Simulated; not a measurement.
# The honeycomb GeSe monolayer between two gates

Wanted: Fermi level and gate voltage of the honeycomb GeSe monolayer as it is charged.

Method: plane-wave DFT, LDA, built-in PAW.

### Step 1. The structure

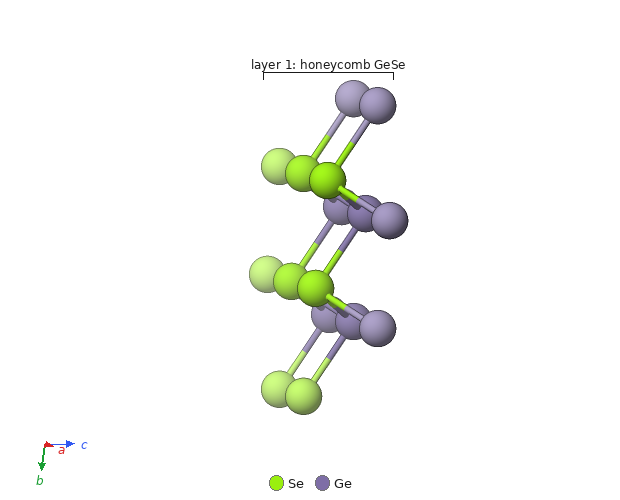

The starting structure, seen from the side, with the c axis across the page (selenium green, germanium purple). 2×2×1 cells are drawn. Some periodic images of atoms are drawn too.

The cell holds 2 atoms: 1 Se and 1 Ge. Cell: a = 3.670 Å, b = 3.670 Å, c = 33.950 Å, α = 90.0°, β = 90.0°, γ = 120.0°. Vacuum lies along c.

Coordinates:

```cif
data_structure
_symmetry_space_group_name_H-M 'P 1'
_symmetry_Int_Tables_number 1
_cell_length_a 3.6700
_cell_length_b 3.6700
_cell_length_c 33.9500
_cell_angle_alpha 90.000
_cell_angle_beta 90.000
_cell_angle_gamma 120.000
_cell_volume 396.01
loop_
_atom_site_label
_atom_site_type_symbol
_atom_site_fract_x
_atom_site_fract_y
_atom_site_fract_z
_atom_site_occupancy
Se1 Se 0.66667 0.33333 0.47865 1
Ge2 Ge 0.33333 0.66667 0.52135 1
```

### Step 2. Relaxing the slab

The starting cell is a guess, so the in-plane lattice and the atoms are relaxed first, with the slab cut off from its images along the normal.

Input file input.yaml:

```yaml
crystal:
  lattice:
    - [3.67, 0.0, 0.0]
    - [-1.835, 3.1783132319, 0.0]
    - [0.0, 0.0, 33.9500000013]
  atoms:
    - { symbol: Se, position: [0.6666666667, 0.3333333333, 0.4786450663] }
    - { symbol: Ge, position: [0.3333333333, 0.6666666667, 0.5213549337] }
  periodic: [true, true, false]
kpoints:
  mp_grid: { grid: [12, 12, 1] }
hamiltonian:
  xc: lda
scf:
  occupations: { method: fermi_dirac, width: 0.05 }
  convergence: { dr2_threshold: 1.0e-09 }
relax:
  f_tol: 0.004
  max_steps: 90
  cell: {}
output:
  write_potential: true
  write_density: true
  volumetric_format: npy
```

Launch:

```sh
$ dft run input.yaml --threads 4 --pin off --max-ram 6144MiB --backend cpu --events-out ev --progress --plain --runs-dir out
```

Numbers of over 12 decimals in the logs are rounded to 6 here.

Log:

```text
Warning: relax.cell: scf.convergence.dr2_threshold = 1e-9 eV is looser than the 1.52552392257e-10 eV advised for a relaxation that steers and ends on the stress (1e-10 eV for each atom of the cell: 2, times the square of relax.cell.stress_2d_tol = 0.05 N/m over 11.4 Å (the atoms' height at the walk's start and 5 Å past either face), 4.367e-2 GPa, over a crystal's default 0.05). What an SCF threshold leaves in a stress goes as its square root, and in the free energy as the threshold itself, and one threshold admits the most on a small cell: [figures from the program's tests cut] Set scf.convergence.dr2_threshold to 1.52552392257e-10 eV or tighter. [rest of the remark cut]
Engine: dft, x86_64-unknown-linux-gnu
Pseudopotentials: kind: paw
Pseudopotential: Se, paw, valence charge 16, recommended cutoff 420 eV (normal), Se.paw
Pseudopotential: Ge, paw, valence charge 14, recommended cutoff 420 eV (normal), Ge.paw
Functional definition: SPW92
  exchange = slater_x
  correlation = pw_c
Crystal: 2 atoms, lattice volume = 396.007 Å³
Basis set: ecut = 420 eV, 7709 PW (Γ)
Bands: 19, of which v1, the nominal top of the filled ones, is band 15 counted from 1 (14 counted from 0)
Symmetry: 6 space group operations
Space group: P3m1 (ITA 156), of the structure as read, at distance tolerance 7.3e-5 Å
k-points: 19 of 144 (time reversal used)
Non-local potential: Se, projectors of the file, l = 0: 2, l = 1: 2, l = 2: 3, l = 3: 1
Non-local potential: Ge, projectors of the file, l = 0: 2, l = 1: 2, l = 2: 3, l = 3: 1
PAW form: soft (Blöchl's): semilocal exchange-correlation on the pseudo side does not see the compensation charge
PAW frozen core: Se, regenerated for the run's functional, and the local potential with it (the file was generated under x = pbe(κ = 0.804, μ = 0.219515), c = pbe(β = 0.066725))
PAW frozen core: Ge, regenerated for the run's functional, and the local potential with it (the file was generated under x = pbe(κ = 0.804, μ = 0.219515), c = pbe(β = 0.066725))
PAW one-centre angular grid: Se, 590 points (default); XC on 64 Gauss nodes
PAW one-centre angular grid: Ge, 590 points (default); XC on 64 Gauss nodes
Initial density: superposition of atomic densities (neutral atoms: chi_scale 0, normalization atom), corrected by the library's trained network
Initial wavefunctions: pseudopotential atomic-orbital guess
Functional: x = slater, c = lda
SCF iter   1: F=—  HF=-9599.039995 eV  |F-HF|=—  |Δ(HF+E_count)|=         —  Δρ=1.75e-3  dr2=1.49e-2  ethr=1.77e-3  ⟨swp⟩=10.5  Hψ=2412  notcnv=0
preconditioner: auto → Resta (q_TF=auto, 1.775 Å⁻¹)  ε∞=1.4  [insulator: Δε(μ)=2.204 eV  Ē_g=9.423 eV  σ=0.050 eV  W_gap=1.00  n_scr=18 (ndim 8)  ℏωp=5.9 eV  f_vac=0.832  D(μ)=0.00/eV (n_scr^D=0)  ε∞_Penn≈1.4  vacuum switching on, ρ_ref=6.4e-3 e/Å³]
SCF iter   2: F=—  HF=-9599.040015 eV  |F-HF|=—  |Δ(HF+E_count)|=   2.02e-5  Δρ=1.40e-3  dr2=3.06e-2  ethr=4.96e-5  ⟨swp⟩=3.6  Hψ=846  notcnv=0
SCF iter   3: F=—  HF=-9599.037774 eV  |F-HF|=—  |Δ(HF+E_count)|=   2.24e-3  Δρ=7.22e-4  dr2=1.07e-2  ethr=4.96e-5  ⟨swp⟩=3.1  Hψ=565  notcnv=0
SCF iter   4: F=—  HF=-9599.036991 eV  |F-HF|=—  |Δ(HF+E_count)|=   7.83e-4  Δρ=3.17e-4  dr2=1.99e-3  ethr=3.58e-5  ⟨swp⟩=1.7  Hψ=437  notcnv=0
SCF iter   5: F=—  HF=-9599.036870 eV  |F-HF|=—  |Δ(HF+E_count)|=   1.21e-4  Δρ=7.13e-5  dr2=7.54e-5  ethr=6.62e-6  ⟨swp⟩=2.1  Hψ=485  notcnv=0
SCF iter   6: F=—  HF=-9599.036871 eV  |F-HF|=—  |Δ(HF+E_count)|=   1.65e-6  Δρ=1.11e-5  dr2=1.30e-6  ethr=2.51e-7  ⟨swp⟩=2.4  Hψ=519  notcnv=0
SCF iter   7: F=—  HF=-9599.036887 eV  |F-HF|=—  |Δ(HF+E_count)|=   1.58e-5  Δρ=3.19e-6  dr2=2.92e-8  ethr=4.32e-9  ⟨swp⟩=3.1  Hψ=761  notcnv=0
SCF iter   8: F=—  HF=-9599.036887 eV  |F-HF|=—  |Δ(HF+E_count)|=   4.56e-8  Δρ=4.94e-7  dr2=1.26e-9  ethr=9.72e-11  ⟨swp⟩=2.7  Hψ=704  notcnv=0
SCF iter   9: F=-9599.036887 eV  HF=-9599.036887 eV  |F-HF|=1.38e-10  |Δ(HF+E_count)|=   9.89e-9  Δρ=1.07e-7  dr2=1.19e-10  ethr=3.33e-12  ⟨swp⟩=10.3  Hψ=2156  notcnv=0
SCF 1 converged in 9 iterations: F = -9599.036887 eV  dr2 = 1.19e-10
  greatest PAW one-centre occupation: 1.000 electrons in one spin orbital (limit 2), on the Se atom at site 0 (counted from 0), in its partial waves of l = 2
relax step   1: F+E_penalty+E_count = -9599.03688724 eV  Δ(F+E_penalty+E_count) = +0.000e0 eV  max|allowed force component| = 5.056e-1 eV/Å  Δτ_max = 0.0000 Å  P = -1.872 N/m  Ω = 396.007 Å³  fix = [c, alpha, beta]  reactions: c -0.000 N/m  (9 SCF iters, accepted)
Crystal: 2 atoms, lattice volume = 385.961 Å³
Basis set: ecut = 420 eV, 7433 PW (Γ)
Initial density: handed on by an earlier stage of this run
Initial wavefunctions: those handed on with the density
iter 1 solved again at ethr=1.18e-4 eV; its pass at ethr=3.10e-3 eV (dr2=3.55e-2 eV) is discarded
SCF iter   1: F=—  HF=-9599.070906 eV  |F-HF|=—  |Δ(HF+E_count)|=         —  Δρ=1.26e-3  dr2=3.52e-2  ethr=1.18e-4  ⟨swp⟩=2.1  Hψ=2347  notcnv=0
preconditioner: auto → Resta (q_TF=auto, 1.782 Å⁻¹)  ε∞=1.4  [insulator: Δε(μ)=2.159 eV  Ē_g=9.729 eV  σ=0.050 eV  W_gap=1.00  n_scr=18 (ndim 8)  ℏωp=6.0 eV  f_vac=0.834  D(μ)=0.00/eV (n_scr^D=0)  ε∞_Penn≈1.4  vacuum switching on, ρ_ref=6.9e-3 e/Å³]
SCF iter   2: F=—  HF=-9599.077206 eV  |F-HF|=—  |Δ(HF+E_count)|=   6.30e-3  Δρ=1.73e-3  dr2=9.27e-2  ethr=1.17e-4  ⟨swp⟩=4.6  Hψ=940  notcnv=0  recentre
SCF iter   3: F=—  HF=-9599.065641 eV  |F-HF|=—  |Δ(HF+E_count)|=   1.16e-2  Δρ=5.99e-4  dr2=3.47e-3  ethr=1.17e-4  ⟨swp⟩=3.9  Hψ=895  notcnv=0
SCF iter   4: F=—  HF=-9599.064744 eV  |F-HF|=—  |Δ(HF+E_count)|=   8.97e-4  Δρ=1.16e-4  dr2=3.39e-5  ethr=1.16e-5  ⟨swp⟩=2.3  Hψ=490  notcnv=0
SCF iter   5: F=—  HF=-9599.064734 eV  |F-HF|=—  |Δ(HF+E_count)|=   9.90e-6  Δρ=1.77e-5  dr2=1.22e-6  ethr=1.13e-7  ⟨swp⟩=3.1  Hψ=621  notcnv=0
SCF iter   6: F=—  HF=-9599.064748 eV  |F-HF|=—  |Δ(HF+E_count)|=   1.39e-5  Δρ=5.93e-6  dr2=8.88e-8  ethr=4.08e-9  ⟨swp⟩=2.9  Hψ=677  notcnv=0
SCF iter   7: F=—  HF=-9599.064748 eV  |F-HF|=—  |Δ(HF+E_count)|=   5.41e-8  Δρ=1.46e-6  dr2=7.30e-9  ethr=2.96e-10  ⟨swp⟩=2.7  Hψ=674  notcnv=0
SCF iter   8: F=-9599.064748 eV  HF=-9599.064748 eV  |F-HF|=3.89e-10  |Δ(HF+E_count)|=   8.94e-9  Δρ=2.52e-7  dr2=1.98e-10  ethr=3.33e-12  ⟨swp⟩=10.9  Hψ=2346  notcnv=0
SCF 2 converged in 8 iterations: F = -9599.064748 eV  dr2 = 1.98e-10
relax step   2: F+E_penalty+E_count = -9599.06474766 eV  Δ(F+E_penalty+E_count) = -2.786e-2 eV  max|allowed force component| = 4.122e-1 eV/Å  Δτ_max = 0.0359 Å  P = -0.605 N/m  Ω = 385.961 Å³  energy of the carried Pulay correction = +2.106e-4 eV  fix = [c, alpha, beta]  reactions: c -0.000 N/m  (8 SCF iters, accepted)
Crystal: 2 atoms, lattice volume = 377.275 Å³
Basis set: ecut = 420 eV, 7235 PW (Γ)
iter 1 solved again at ethr=9.73e-6 eV; its pass at ethr=3.10e-3 eV (dr2=2.92e-3 eV) is discarded
SCF iter   1: F=—  HF=-9599.084988 eV  |F-HF|=—  |Δ(HF+E_count)|=         —  Δρ=6.29e-4  dr2=3.04e-3  ethr=9.73e-6  ⟨swp⟩=2.2  Hψ=2444  notcnv=0
preconditioner: auto → Resta (q_TF=auto, 1.789 Å⁻¹)  ε∞=1.4  [insulator: Δε(μ)=2.223 eV  Ē_g=9.780 eV  σ=0.050 eV  W_gap=1.00  n_scr=18 (ndim 8)  ℏωp=6.0 eV  f_vac=0.832  D(μ)=0.00/eV (n_scr^D=0)  ε∞_Penn≈1.4  vacuum switching on, ρ_ref=6.9e-3 e/Å³]
SCF iter   2: F=—  HF=-9599.084377 eV  |F-HF|=—  |Δ(HF+E_count)|=   6.11e-4  Δρ=4.13e-4  dr2=2.97e-3  ethr=9.73e-6  ⟨swp⟩=3.2  Hψ=700  notcnv=0
SCF iter   3: F=—  HF=-9599.084195 eV  |F-HF|=—  |Δ(HF+E_count)|=   1.82e-4  Δρ=2.72e-4  dr2=1.59e-3  ethr=9.73e-6  ⟨swp⟩=2.5  Hψ=482  notcnv=0
SCF iter   4: F=—  HF=-9599.084012 eV  |F-HF|=—  |Δ(HF+E_count)|=   1.83e-4  Δρ=1.29e-4  dr2=2.21e-4  ethr=5.29e-6  ⟨swp⟩=1.6  Hψ=392  notcnv=0
SCF iter   5: F=—  HF=-9599.083982 eV  |F-HF|=—  |Δ(HF+E_count)|=   3.02e-5  Δρ=2.91e-5  dr2=8.05e-6  ethr=7.36e-7  ⟨swp⟩=2.2  Hψ=468  notcnv=0
SCF iter   6: F=—  HF=-9599.083980 eV  |F-HF|=—  |Δ(HF+E_count)|=   2.15e-6  Δρ=5.96e-6  dr2=2.05e-7  ethr=2.68e-8  ⟨swp⟩=2.2  Hψ=506  notcnv=0
SCF iter   7: F=—  HF=-9599.083994 eV  |F-HF|=—  |Δ(HF+E_count)|=   1.45e-5  Δρ=8.97e-7  dr2=4.49e-9  ethr=6.84e-10  ⟨swp⟩=2.6  Hψ=606  notcnv=0
SCF iter   8: F=-9599.083994 eV  HF=-9599.083994 eV  |F-HF|=6.91e-10  |Δ(HF+E_count)|=   4.37e-9  Δρ=2.54e-7  dr2=1.28e-10  ethr=3.33e-12  ⟨swp⟩=11.1  Hψ=2407  notcnv=0
SCF 3 converged in 8 iterations: F = -9599.083994 eV  dr2 = 1.28e-10
relax step   3: F+E_penalty+E_count = -9599.08399401 eV  Δ(F+E_penalty+E_count) = -1.925e-2 eV  max|allowed force component| = 9.583e-2 eV/Å  Δτ_max = 0.0214 Å  P = -0.403 N/m  Ω = 377.275 Å³  energy of the carried Pulay correction = +3.971e-4 eV  fix = [c, alpha, beta]  reactions: c -0.000 N/m  (8 SCF iters, accepted)
[...]
relax step   4: F+E_penalty+E_count = -9599.08795233 eV  Δ(F+E_penalty+E_count) = -3.958e-3 eV  max|allowed force component| = 1.220e-2 eV/Å  Δτ_max = 0.0114 Å  P = +0.053 N/m  Ω = 368.818 Å³  energy of the carried Pulay correction = +5.828e-4 eV  fix = [c, alpha, beta]  reactions: c +0.000 N/m  (8 SCF iters, accepted)
[...]
relax step   5: F+E_penalty+E_count = -9599.08799129 eV  Δ(F+E_penalty+E_count) = -3.896e-5 eV  max|allowed force component| = 4.333e-4 eV/Å  Δτ_max = 0.0013 Å  P = -0.003 N/m  Ω = 369.791 Å³  energy of the carried Pulay correction = +5.612e-4 eV  fix = [c, alpha, beta]  reactions: c -0.000 N/m  (5 SCF iters, accepted)
Initial wavefunctions: pseudopotential atomic-orbital guess (no wavefunctions were taken with the density)
iter 1 solved again at ethr=3.11e-7 eV; its pass at ethr=3.10e-3 eV (dr2=9.32e-5 eV) is discarded
SCF iter   1: F=—  HF=-9599.087405 eV  |F-HF|=—  |Δ(HF+E_count)|=         —  Δρ=2.01e-5  dr2=2.80e-7  ethr=3.11e-7  ⟨swp⟩=5.3  Hψ=3703  notcnv=0
preconditioner: auto → Resta (q_TF=auto, 1.795 Å⁻¹)  ε∞=1.4  [insulator: Δε(μ)=2.130 eV  Ē_g=9.807 eV  σ=0.050 eV  W_gap=1.00  n_scr=18 (ndim 8)  ℏωp=6.1 eV  f_vac=0.832  D(μ)=0.00/eV (n_scr^D=0)  ε∞_Penn≈1.4  vacuum switching on, ρ_ref=7.0e-3 e/Å³]
SCF iter   2: F=—  HF=-9599.087395 eV  |F-HF|=—  |Δ(HF+E_count)|=   1.04e-5  Δρ=1.32e-5  dr2=2.08e-7  ethr=9.33e-10  ⟨swp⟩=3.7  Hψ=846  notcnv=0
SCF iter   3: F=—  HF=-9599.087395 eV  |F-HF|=—  |Δ(HF+E_count)|=   3.36e-8  Δρ=3.48e-6  dr2=1.14e-8  ethr=6.94e-10  ⟨swp⟩=2.9  Hψ=587  notcnv=0
SCF iter   4: F=—  HF=-9599.087395 eV  |F-HF|=—  |Δ(HF+E_count)|=  3.75e-10  Δρ=7.09e-7  dr2=1.57e-8  ethr=3.81e-11  ⟨swp⟩=3.2  Hψ=672  notcnv=0
SCF iter   5: F=—  HF=-9599.087395 eV  |F-HF|=—  |Δ(HF+E_count)|=   1.40e-9  Δρ=5.64e-7  dr2=5.04e-9  ethr=3.81e-11  ⟨swp⟩=2.3  Hψ=429  notcnv=0
SCF iter   6: F=-9599.087395 eV  HF=-9599.087395 eV  |F-HF|=2.60e-10  |Δ(HF+E_count)|=  5.95e-10  Δρ=1.92e-7  dr2=3.28e-10  ethr=3.33e-12  ⟨swp⟩=12.3  Hψ=2631  notcnv=0
SCF 6 converged in 6 iterations: F = -9599.087395 eV  dr2 = 3.28e-10
  Residual-converged pass: ⟨swp⟩=1.1  Hψ=441  notcnv=0  max |occ|·‖R‖ = 6.8e-9 eV (tolerance 1.0e-8 eV)  dr2=3.28e-10  dr2_onsite=7.75e-12  max |Δocc| = 1.6e-20
relax step   6: F+E_penalty+E_count = -9599.08739481 eV  Δ(F+E_penalty+E_count) = +5.965e-4 eV  max|allowed force component| = 6.137e-4 eV/Å  Δτ_max = 0.0000 Å  P = -0.002 N/m  Ω = 369.791 Å³  fix = [c, alpha, beta]  reactions: c -0.000 N/m  stress off target by 1.71e-3 N/m on what of the cell is left free  SCF on the basis re-selected at this cell (its energy is not comparable with the rows above)  (6 SCF iters)
basis re-selected at this cell: Δ(F+E_penalty+E_count) = +5.965e-4 eV, ΔP = +0.001 N/m vs the last step (what re-selecting the basis moved, of the pressure what is left beyond the Pulay correction that the steps carried, after the strain that the cell walked since its last selection, with what the two solves' SCF thresholds leave and, on support functions, any second-order correction that the steps lacked; it is no measure of the basis error at this ecutwfc). The dense FFT grid was sized anew with the basis: this SCF ran on 24×24×240 points, the steps before it on 25×25×240, so part of this shift can come from that change (see relax.cell in the input reference). [rest of the remark cut]
WARN: The output density's exchange-correlation potential varies sharply where the density is thin. Do not read a vacuum level from v_tot or v_xc, or from such a field of the output density. On a cell that repeats whose density bears no net charge and no dipole along the vacuum's axis use v_es (v_loc + v_h of the components); under efield.dipole_correction with no amplitude use v_es + v_field, which holds any externa [...]
SCF converged after 6 iterations
Free energy (F): -9599.087395 eV
Harris-Foulkes:  -9599.087395 eV  (|F-HF|=2.60e-10)
Internal energy: -9599.087395 eV  (E = F + TS)
E sigma→0 (E₀):  -9599.087395 eV
Fermi energy:    -4.923491 eV
--- Per-component energies (eV) ---
  E_band       = -936.899792
  E_kinetic    = 229.641948
  E_local      = -60800.633974  (includes V_loc(G=0)·N_el)
  E_nonlocal   = -170.904049
  E_hartree    = 30031.916830
  E_xc         = -178.303654
  E_vxc        = -162.812325  (∫ρ·V_xc dr)
  E_paw        = -3764.204956  (= ΣΔE_a)
  E_vpaw       = -96.024396  (= ΣTr[D̂ρ^β])
  E_aug_tail   = -0.000322  (compensation charges beyond the density's cutoff)
  E_ewald      = 25049.275095
  E_core_change = 4.125688  (= ΣΔE_core)
  E_smearing   = -0.000000  (= −TS)
  E_closure    = 0.000000  (closes the sum)
  Σ components = -9599.087395   (vs F -9599.087395, Δ=0.00e0)
--- Forces (eV/Å), atoms counted from 1 ---
  atom   1  Se    -0.00000000    -0.00000000    -0.00063541
  atom   2  Ge     0.00000000    -0.00000000     0.00059192
  max |Σ_I F_I| component: 4.35e-5 eV/Å
--- 2D stress c σ (N/m, compression-positive) ---
       -0.001712      -0.000000       0.000000
       -0.000000      -0.001712       0.000000
        0.000000       0.000000      -0.000000
  P = ½ c Tr σ = -0.0017 N/m
--- Band table (eV; the first three rows and the last of 19) ---
  k-point 0: bands = [... 11 lower, -12.6301, -6.4926, -5.9687, -5.9687, -3.2474, -1.1416, -1.1416, -0.5403]
  k-point 1: bands = [... 11 lower, -12.5928, -6.7800, -6.3359, -6.1234, -2.7754, -1.4282 (-1.4282°), -1.0028, -0.3851]
  k-point 2: bands = [... 11 lower, -12.5181, -7.9610, -6.4927, -6.2508, -2.8839, -1.2913 (-1.2913°), -0.7402, -0.0277]
  k-point 18: bands = [... 11 lower, -13.4696, -10.0569, -8.2684, -7.0041, -3.6919, -1.4037, -0.5762, 2.5512]
  ° read free of the cell's end (the report's vacuum.weakly_bound_levels)
--- Relaxed structure (5 steps of the walk, 5 accepted, 1 SCFs on fresh bases) ---
  F+E_penalty+E_count = -9599.08739481 eV   max|allowed force component| = 6.137e-4 eV/Å   (the final SCF, on the basis selected at the relaxed cell)
  cell:  # Å, volume = 369.7906 Å³
    - [3.546441, -9.145195664545183e-18, 0]
    - [-1.773221, 3.071308, 0]
    - [0, 0, 33.9500000013]
  atoms:
    - { symbol: Se, position: [0.666667, 0.333333, 0.478775] }
    - { symbol: Ge, position: [0.333333, 0.666667, 0.521225] }
```

Wall time 26 s (4 threads of Intel Xeon Platinum 8488C (Sapphire Rapids), shared host); peak memory 0.72 GiB.

Step by step:

```tsv
step	energy less that of the first step (eV)	largest force component (eV/Å)	volume (Å³)
1	0.0000	0.5056	396.01
2	-0.0279	0.4122	385.96
3	-0.0471	0.0958	377.27
4	-0.0511	0.0122	368.82
5	-0.0511	0.0004	369.79
6*	-0.0505	0.0006	369.79
```

Relaxation steps marked * repeat the geometry before them on a plane-wave basis chosen anew for their cell, so energy and pressure can jump there.

The run keeps the 6 symmetry operations that it works with, so distortions that break them were not tested.

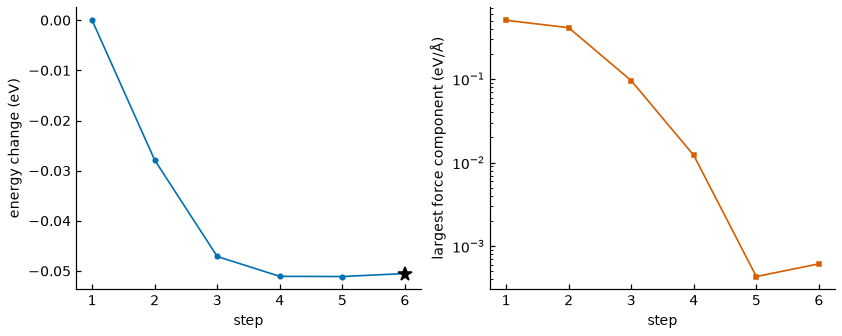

Energy and largest force along the relaxation. Stars mark steps on a basis chosen anew.

```tsv
cell as run	before	after	change
a (Å)	3.670	3.546	-3.4 %
b (Å)	3.670	3.546	-3.4 %
```

Final coordinates:

```xyz
2
Lattice="3.5464 0.0000 0.0000 -1.7732 3.0713 0.0000 0.0000 0.0000 33.9500" Properties=species:S:1:pos:R:3
Se    1.7732    1.0238   16.2544
Ge    0.0000    2.0475   17.6956
```

This step gave:

```yaml
gap_on_the_k_mesh: 2.130 eV
```

The lattice constant a goes from 3.670 to 3.546 Å.

(Part 1 of 3 ends here.)

[Logs are printed without paths, hosts, clocks, repeated set-up lines and the standing remarks that a program may print on its own settings, such as how far it seeks lower states.]

[Hosts, paths, dates, database ids (printed as entryN), source tags and the programs' standing remarks are cut or masked in the printed files.]

[Maps of the electrostatic potential energy from the program leave out the sawtooth potential of an applied field or a dipole correction, so their vacuum need not be flat; planar profiles and work functions include it.]
